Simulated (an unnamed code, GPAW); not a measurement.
# Work function of CN/Ir(100) at several levels, part 2 of 3

Wanted: work functions and dipole of CN/Ir(100), with the cost of each level.

GPAW 26.7.0 and the unnamed code; unnamed-code plane waves; slab in vacuum with a dipole correction, relaxation (the session's first sound run).

So far: Starting point; Relaxation.

## 2. Relaxation (continued)

The valence density, planar mean oscillates, so the rows of the table below give means over windows of 1.88 Å about each position, cut where the curve ends. Its maxima inside the range that stand out by 2 % of the span (Å: e/Å³): 7.1: 1.92, 9.0: 1.96, 10.8: 1.96, 12.7: 1.92, 15.9: 0.598. Its minima: 7.9: 0.508, 9.8: 0.516, 11.8: 0.494, 13.9: 0.301.

The valence density, planar mean by z; means over each step:

```csv
z (Å),"valence density, planar mean (e/Å³)"
2.82,8.7e-5
4.70,0.0146
6.58,1.05
8.46,1.20
10.34,1.20
12.22,1.19
14.10,0.475
15.98,0.418
17.86,0.00675
19.74,5.1e-6
```

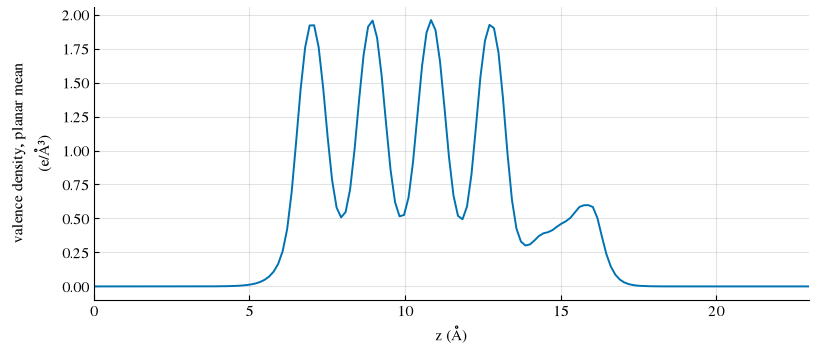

Valence density, planar mean against z.

The relaxation lowered the energy of the cell by 0.445 eV.

## 3. Plane waves, PBE

With the geometry fixed, the planar mean of the potential gives the vacuum level on each side.

This step: GPAW, PAW setups; slab in vacuum (GPAW 26.7.0).

File run.py:

```python
import json
import numpy as np
from ase import Atoms
from gpaw import GPAW, PW

slab = Atoms(
    ['Ir', 'Ir', 'Ir', 'Ir', 'C', 'N'],
    positions=[
        [1.35765, 1.35765, 7.00000],
        [0.00000, 0.00000, 8.92000],
        [1.35765, 1.35765, 10.84000],
        [0.00000, 0.00000, 12.76053],
        [-0.00000, 0.00000, 14.67237],
        [-0.00000, 0.00000, 15.86039]],
    cell=[[2.71529, 0.0, 0.0], [0.0, 2.71529, 0.0], [0.0, 0.0, 23.11]],
    pbc=[True, True, False])

slab.calc = GPAW(mode=PW(500), xc='PBE', kpts={'size': (12, 12, 1), 'gamma': True},
                 occupations={'name': 'fermi-dirac', 'width': 0.1}, nbands='140%',
                 convergence={'density': 1e-05}, maxiter=200,
                 poissonsolver={'dipolelayer': 'xy'},
                 symmetry={'tolerance': 1e-3}, txt='slab.txt')
result = {}
energy = slab.get_potential_energy()
fermi = slab.calc.get_fermi_level()
v = slab.calc.get_electrostatic_potential().mean((0, 1)) - fermi
n = slab.calc.get_pseudo_density().mean((0, 1))
L = slab.cell[2, 2]
z = np.arange(len(v)) * L / len(v)
low, high = slab.positions[:, 2].min(), slab.positions[:, 2].max()
below, above = np.interp([low - 4.8, high + 4.8], z, v)
slopes = [np.interp(x, z, np.gradient(v, z)) for x in (low - 4.8, high + 4.8)]
eps = np.array([[slab.calc.get_eigenvalues(k, s) for k in range(len(slab.calc.get_ibz_k_points()))]
                for s in range(slab.calc.get_number_of_spins())]) - fermi
top, bottom = eps[eps < 0].max(), eps[eps > 0].min()
dipole = slab.get_dipole_moment()[2]
print(f'energy {energy:.4f} eV, Fermi level {fermi:.4f} eV, dipole {dipole:.5f} e A')
print(f'potential 4.8 A off the faces, from the Fermi level: lower {below:.4f} eV, upper {above:.4f} eV')
print(f'slope of the potential there: lower {slopes[0]:.5f}, upper {slopes[1]:.5f} eV/A')
print(f'nearest levels on the mesh: {top:.4f} and {bottom:.4f} eV')
print('magnetic moment', round(slab.get_magnetic_moment(), 3))
result.update(energy=energy, fermi=fermi, dipole=dipole, below=below, above=above, slopes=slopes, edges=[top, bottom],
              z=z.tolist(), v=v.tolist(), n=n.tolist(), positions=slab.positions.tolist(),
              forces=slab.get_forces(apply_constraint=False).tolist(), moments=slab.get_magnetic_moments().tolist())
json.dump(result, open('result.json', 'w'))
```

On the command line:

```bash
$ OMP_NUM_THREADS=1 OPENBLAS_NUM_THREADS=2 python run.py
```

Numbers of over 12 decimals in the logs are rounded to 6 here.

The log of the run:

```text
energy -50.3757 eV, Fermi level 1.0450 eV, dipole -0.15038 e A
potential 4.8 A off the faces, from the Fermi level: lower 5.5695 eV, upper 9.2616 eV
slope of the potential there: lower -0.00021, upper 0.00077 eV/A
nearest levels on the mesh: -0.0013 and 0.0210 eV
magnetic moment 0.0
```

Numbers from this step:

```yaml
dipole_along_the_normal: -0.1504 e·Å
levels_nearest_the_fermi_level_on_the_mesh: -0.001263, 0.02101 eV from the Fermi level
upper_work_function: 9.262 eV
lower_work_function: 5.569 eV
```

The electrostatic potential energy of an electron (without an applied field's), less the Fermi level, planar mean oscillates, so the rows of the table below give means over windows of 2.5 Å about each position, cut where the curve ends. Its maxima inside the range that stand out by 2 % of the span (Å: eV): 8.0: -4.34, 9.9: -4.71, 11.8: -4.84, 14.0: 1.33, 15.3: 1.22, 22.6: 9.26. Its minima: 7.0: -25.9, 9.0: -26.6, 10.9: -26.6, 12.7: -26.0, 14.6: -9.34, 15.9: -8.50.

Table of electrostatic potential energy of an electron (without an applied field's), less the Fermi level, planar mean by z; means over each step:

```csv
z (Å),"electrostatic potential energy of an electron (without an applied field's), less the Fermi level, planar mean (eV)"
0.0,5.85
2.5,5.57
5.0,4.17
7.5,-14.2
10.0,-16.9
12.5,-12.7
15.0,-3.02
17.5,8.47
20.0,9.26
22.5,9.15
```

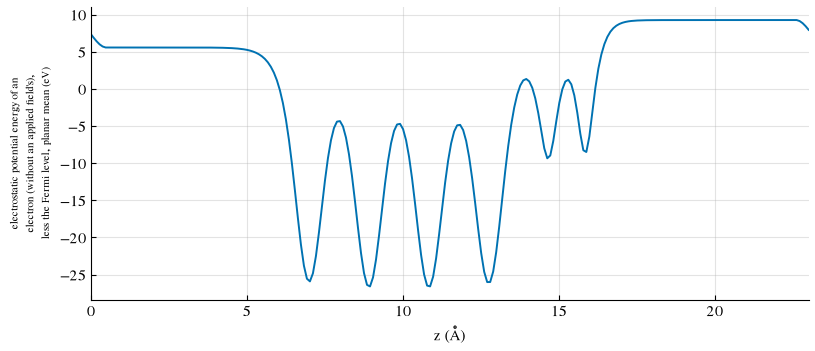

Electrostatic potential energy of an electron (without an applied field's), less the Fermi level, planar mean against z.

The pseudo valence density, planar mean oscillates, so the rows of the table below give means over windows of 1.93 Å about each position, cut where the curve ends. Its maxima inside the range that stand out by 2 % of the span (Å: e/Å³): 6.9: 1.95, 8.9: 1.97, 10.8: 1.98, 12.7: 1.98, 15.6: 0.589. Its minima: 7.9: 0.496, 9.8: 0.494, 11.7: 0.478, 13.9: 0.300.

Pseudo valence density, planar mean against z; means over each step:

```csv
z (Å),"pseudo valence density, planar mean (e/Å³)"
2.90,1.1e-4
4.83,0.0217
6.76,0.969
8.69,1.06
10.62,1.06
12.55,1.03
14.48,0.401
16.41,0.309
18.34,0.00123
20.27,0
```

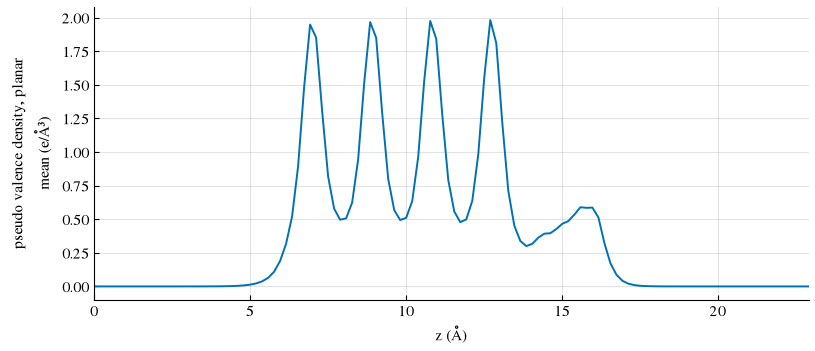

Pseudo valence density, planar mean, plotted against z.

Force by atom:

```csv
atom,x (eV/Å),y (eV/Å),z (eV/Å),size
Ir1,0.00,0.00,0.68,0.68
Ir2,0.00,0.00,-1.26,1.26
Ir3,0.00,0.00,0.60,0.60
Ir4,0.00,0.00,-0.03,0.03
C5,0.00,0.00,-0.34,0.34
N6,0.00,0.00,0.27,0.27
```

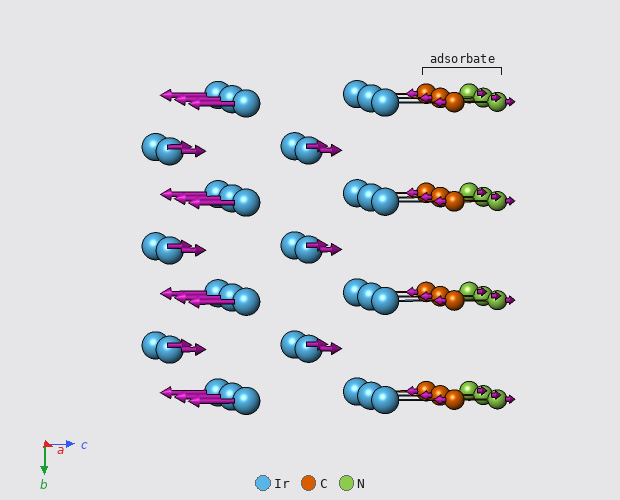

Force as arrows, the longest 1.26 eV/Å. 2×3×1 cells are drawn. Some periodic images of atoms are drawn too.

The potential is flat to 7.7e-4 eV/Å where it is read, so the vacuum is wide enough. The geometry is the other program's minimum; here the largest force on a free atom is 0.34 eV/Å.

## 4. Self-consistent run: xc = "vdW-DF2"

The same geometry under vdW-DF2, to see how far the functional moves the levels against the vacuum (the van der Waals functionals take revPBE setups).

run.py, as its differences from that of step 3:

```diff
@@ -17,3 +17,3 @@
 
-slab.calc = GPAW(mode=PW(500), xc='PBE', kpts={'size': (12, 12, 1), 'gamma': True},
+slab.calc = GPAW(mode=PW(500), xc='vdW-DF2', kpts={'size': (12, 12, 1), 'gamma': True},
                  occupations={'name': 'fermi-dirac', 'width': 0.1}, nbands='140%',
```

The log of the run:

```text
energy -686.9065 eV, Fermi level 0.9472 eV, dipole -0.15705 e A
potential 4.8 A off the faces, from the Fermi level: lower 5.8335 eV, upper 9.6895 eV
slope of the potential there: lower -0.00072, upper 0.00080 eV/A
nearest levels on the mesh: -0.0077 and 0.0199 eV
magnetic moment 0.0
```

This step gave:

```
dipole along the normal                    : -0.1571 e·Å
levels nearest the Fermi level on the mesh : -0.007730, 0.01994 eV from the Fermi level
upper work function                        : 9.690 eV
lower work function                        : 5.834 eV
```

The electrostatic potential energy of an electron (without an applied field's), less the Fermi level, planar mean oscillates, so the rows of the table below give means over windows of 1 Å about each position, cut where the curve ends. Its maxima inside the range that stand out by 2 % of the span (Å: eV): 8.0: -4.72, 9.9: -5.07, 11.8: -5.24, 14.0: 1.08, 15.3: 1.34, 22.6: 9.69. Its minima: 7.0: -26.1, 9.0: -26.8, 10.9: -26.8, 12.7: -26.2, 14.6: -9.27, 15.9: -8.22.

Electrostatic potential energy of an electron (without an applied field's), less the Fermi level, planar mean against z; means over each step:

```csv
z (Å),"electrostatic potential energy of an electron (without an applied field's), less the Fermi level, planar mean (eV)"
0,6.56
1,5.83
2,5.83
3,5.83
4,5.79
5,5.31
6,-0.886
7,-20.8
8,-8.28
9,-21.4
10,-9.05
11,-20.8
12,-9.91
13,-18.8
14,-1.38
15,-3.38
16,-1.95
17,8.90
18,9.67
19,9.69
20,9.69
21,9.69
22,9.69
23,9.29
```

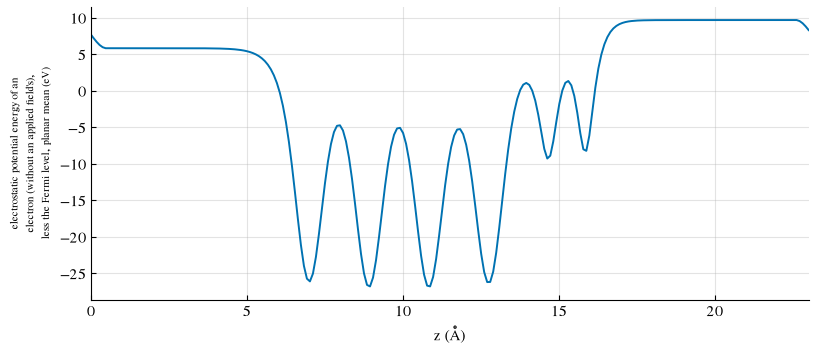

Electrostatic potential energy of an electron (without an applied field's), less the Fermi level, planar mean against z.

The pseudo valence density, planar mean oscillates, so the rows of the table below give means over windows of 1.93 Å about each position, cut where the curve ends. Its maxima inside the range that stand out by 2 % of the span (Å: e/Å³): 6.9: 1.95, 8.9: 1.97, 10.8: 1.98, 12.7: 1.99, 16.0: 0.590. Its minima: 7.9: 0.492, 9.8: 0.490, 11.7: 0.473, 13.9: 0.292.

The pseudo valence density, planar mean by z; means over each step:

```csv
z (Å),"pseudo valence density, planar mean (e/Å³)"
2.90,1.6e-4
4.83,0.0226
6.76,0.968
8.69,1.06
10.62,1.06
12.55,1.03
14.48,0.400
16.41,0.309
18.34,0.00133
20.27,2.2e-6
```

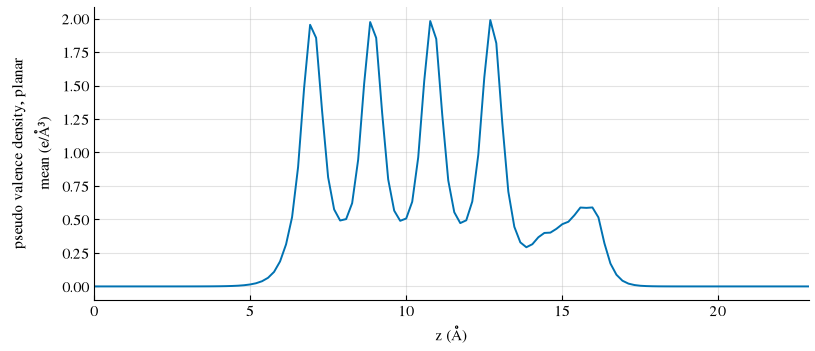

Pseudo valence density, planar mean, plotted against z.

Force by atom:

```csv
atom,x (eV/Å),y (eV/Å),z (eV/Å),size
Ir1,0.00,0.00,-0.88,0.88
Ir2,0.00,0.00,-1.20,1.20
Ir3,0.00,0.00,0.56,0.56
Ir4,0.00,0.00,0.53,0.53
C5,0.00,0.00,1.10,1.10
N6,0.00,0.00,0.19,0.19
```

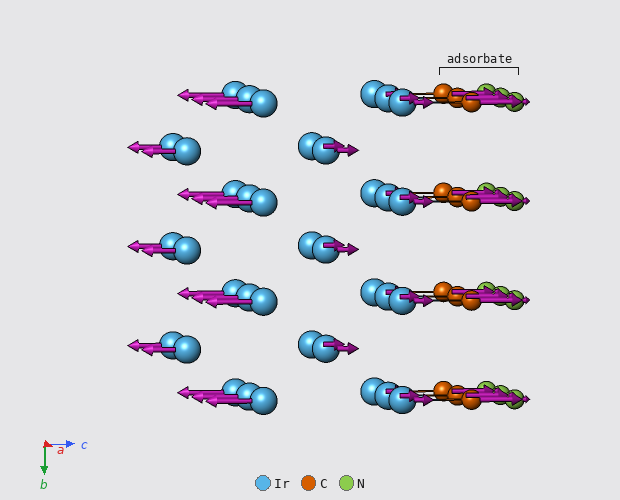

Force as arrows, the longest 1.20 eV/Å. 2×3×1 cells are drawn. Some periodic images of atoms are drawn too.

The upper face's work function is 9.690 eV, against 9.262 eV in the first plane-wave PBE run at this geometry.

## 5. OptPBE vdW: xc = "optPBE-vdW"

The same geometry under optPBE-vdW, to see how far the functional moves the levels against the vacuum (the van der Waals functionals take revPBE setups).

run.py, as its differences from that of step 4:

```diff
@@ -17,3 +17,3 @@
 
-slab.calc = GPAW(mode=PW(500), xc='vdW-DF2', kpts={'size': (12, 12, 1), 'gamma': True},
+slab.calc = GPAW(mode=PW(500), xc='optPBE-vdW', kpts={'size': (12, 12, 1), 'gamma': True},
                  occupations={'name': 'fermi-dirac', 'width': 0.1}, nbands='140%',
```

The log of the run:

```text
energy -119.1213 eV, Fermi level 0.9297 eV, dipole -0.15245 e A
potential 4.8 A off the faces, from the Fermi level: lower 5.7274 eV, upper 9.4704 eV
slope of the potential there: lower -0.00045, upper 0.00079 eV/A
nearest levels on the mesh: -0.0016 and 0.0280 eV
magnetic moment 0.0
```

Numbers from this step:

```yaml
dipole_along_the_normal: -0.1524 e·Å
levels_nearest_the_fermi_level_on_the_mesh: -0.001564, 0.02801 eV from the Fermi level
upper_work_function: 9.470 eV
lower_work_function: 5.727 eV
```

The upper face's work function is 9.470 eV, against 9.262 eV in the first plane-wave PBE run at this geometry.

## 6. Self-consistent run: xc = "RPBE"

The same geometry under RPBE, to see how far the functional moves the levels against the vacuum.

run.py, as its differences from that of step 5:

```diff
@@ -17,3 +17,3 @@
 
-slab.calc = GPAW(mode=PW(500), xc='optPBE-vdW', kpts={'size': (12, 12, 1), 'gamma': True},
+slab.calc = GPAW(mode=PW(500), xc='RPBE', kpts={'size': (12, 12, 1), 'gamma': True},
                  occupations={'name': 'fermi-dirac', 'width': 0.1}, nbands='140%',
```

The log of the run:

```text
energy -47.3054 eV, Fermi level 1.1609 eV, dipole -0.15095 e A
potential 4.8 A off the faces, from the Fermi level: lower 5.4186 eV, upper 9.1247 eV
slope of the potential there: lower -0.00028, upper 0.00076 eV/A
nearest levels on the mesh: -0.0014 and 0.0218 eV
magnetic moment 0.0
```

Numbers from this step:

* dipole along the normal: -0.1509 e·Å
* levels nearest the Fermi level on the mesh: -0.001428, 0.02184 eV from the Fermi level
* upper work function: 9.125 eV
* lower work function: 5.419 eV

The electrostatic potential energy of an electron (without an applied field's), less the Fermi level, planar mean oscillates, so the rows of the table below give means over windows of 2 Å about each position, cut where the curve ends. Its maxima inside the range that stand out by 2 % of the span (Å: eV): 8.0: -4.42, 9.9: -4.79, 11.8: -4.93, 14.0: 1.22, 15.3: 1.11, 22.6: 9.13. Its minima: 7.0: -26.0, 9.0: -26.6, 10.9: -26.6, 12.7: -26.1, 14.6: -9.46, 15.9: -8.62.

Table of electrostatic potential energy of an electron (without an applied field's), less the Fermi level, planar mean by z; means over each step:

```csv
z (Å),"electrostatic potential energy of an electron (without an applied field's), less the Fermi level, planar mean (eV)"
0,5.77
2,5.42
4,5.36
6,-4.36
8,-15.0
10,-15.3
12,-15.1
14,-5.64
16,0.779
18,9.06
20,9.12
22,9.03
```

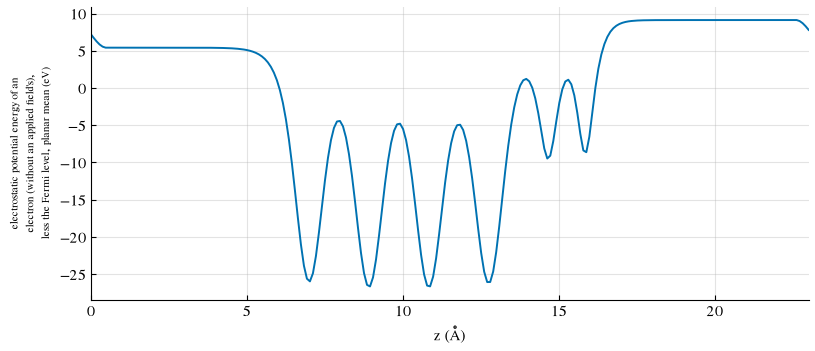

Electrostatic potential energy of an electron (without an applied field's), less the Fermi level, planar mean, plotted against z.

The upper face's work function is 9.125 eV, against 9.262 eV in the first plane-wave PBE run at this geometry.

## 7. Self-consistent run

The same geometry under PBEsol, to see how far the functional moves the levels against the vacuum.

run.py, as its differences from that of step 6:

```diff
@@ -17,3 +17,3 @@
 
-slab.calc = GPAW(mode=PW(500), xc='RPBE', kpts={'size': (12, 12, 1), 'gamma': True},
+slab.calc = GPAW(mode=PW(500), xc='PBEsol', kpts={'size': (12, 12, 1), 'gamma': True},
                  occupations={'name': 'fermi-dirac', 'width': 0.1}, nbands='140%',
```

The log of the run:

```text
FileNotFoundError: Could not find required PAW dataset file "Ir.PBEsol".
```

The input was rejected at the start.

The program's message: “FileNotFoundError: Could not find required PAW dataset file "Ir.PBEsol".”

## 8. Real-space grid: mode = "fd"

A real-space grid is a second complete basis, so it checks the plane-wave result.

run.py, as its differences from that of step 7:

```diff
@@ -3,3 +3,3 @@
 from ase import Atoms
-from gpaw import GPAW, PW
+from gpaw import GPAW
 
@@ -17,3 +17,3 @@
 
-slab.calc = GPAW(mode=PW(500), xc='PBEsol', kpts={'size': (12, 12, 1), 'gamma': True},
+slab.calc = GPAW(mode='fd', h=0.18, xc='PBE', kpts={'size': (12, 12, 1), 'gamma': True},
                  occupations={'name': 'fermi-dirac', 'width': 0.1}, nbands='140%',
```

The log of the run:

```text
energy -51.0603 eV, Fermi level -7.4550 eV, dipole -0.15369 e A
potential 4.8 A off the faces, from the Fermi level: lower 5.5688 eV, upper 9.3410 eV
slope of the potential there: lower -0.00040, upper 0.00001 eV/A
nearest levels on the mesh: -0.0011 and 0.0211 eV
magnetic moment 0.0
```

This step gave:

```yaml
dipole_along_the_normal: -0.1537 e·Å
levels_nearest_the_fermi_level_on_the_mesh: -0.001088, 0.02112 eV from the Fermi level
upper_work_function: 9.341 eV
lower_work_function: 5.569 eV
```

The electrostatic potential energy of an electron (without an applied field's), less the Fermi level, planar mean oscillates, so the rows of the table below give means over windows of 2 Å about each position, cut where the curve ends. Its maxima inside the range that stand out by 2 % of the span (Å: eV): 7.9: -4.27, 9.8: -4.71, 11.8: -4.79, 14.0: 1.29, 15.3: 1.24. Its minima: 7.0: -25.8, 8.9: -26.7, 10.8: -26.7, 12.7: -26.1, 14.6: -9.25, 15.9: -8.37.

Electrostatic potential energy of an electron (without an applied field's), less the Fermi level, planar mean against z; means over each step:

```csv
z (Å),"electrostatic potential energy of an electron (without an applied field's), less the Fermi level, planar mean (eV)"
0,5.65
2,5.57
4,5.51
6,-4.26
8,-15.0
10,-15.3
12,-15.1
14,-5.54
16,0.992
18,9.28
20,9.34
22,9.34
```

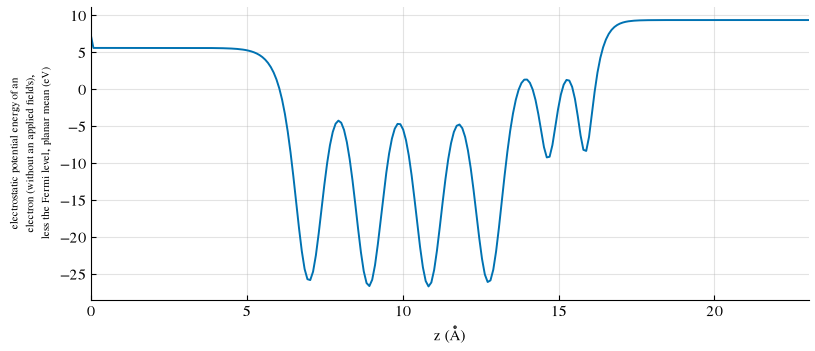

Electrostatic potential energy of an electron (without an applied field's), less the Fermi level, planar mean, plotted against z.

The upper face's work function is 9.341 eV, against 9.262 eV in the first plane-wave PBE run at this geometry.

(Part 2 of 3 ends here.)

[Logs are printed without paths, hosts, clocks, repeated set-up lines and the standing remarks that a program may print on its own settings, such as how far it seeks lower states.]

[Hosts, paths, dates, database ids (printed as entryN), source tags and the programs' standing remarks are cut or masked in the printed files.]
